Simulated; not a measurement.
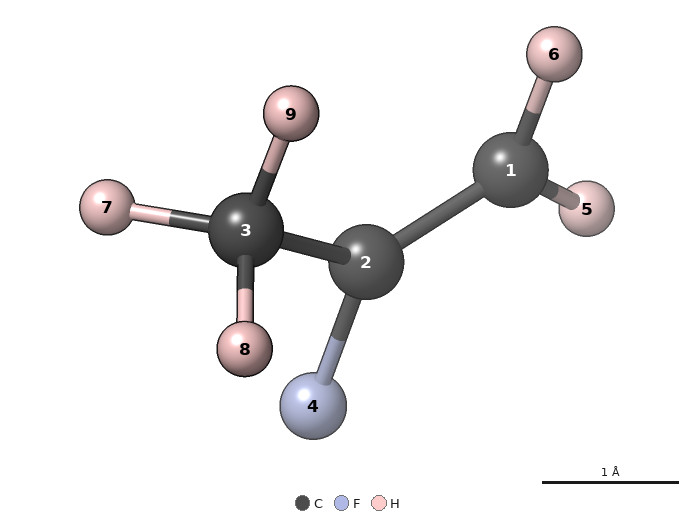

Figure made from data computed with an electronic-structure code.

Orthographic view. Atoms fade into the background with distance from the viewer. Charge +1, doublet. Geometry: the geometry of the neutral molecule.

Write a Z-matrix (Å, degrees) in the order of the atom numbers, with these reference atoms: 2 to 1; 3 to 2, 1; 4 to 2, 1, 3; 5 to 1, 2, 4; 6 to 1, 5, 2; 7 to 3, 2, 1; 8 to 3, 7, 2; 9 to 3, 7, 8.

```
C  
C    1   1.321
C    2   1.480   1   128.8
F    2   1.347   1   119.4   3   180.0
H    1   1.082   2   120.9   4     0.0
H    1   1.080   5   119.1   2   180.0
H    3   1.093   2   110.3   1   120.8
H    3   1.093   7   107.5   2  -120.2
H    3   1.089   7   109.0   8  -118.0
```

The PBE-D4/def2-TZVPP run behind this (9 atoms in its input) needed 1.9 s of wall time on 4 threads of Arm Neoverse V1. The host was shared, so the time is rough. The program was a development build.
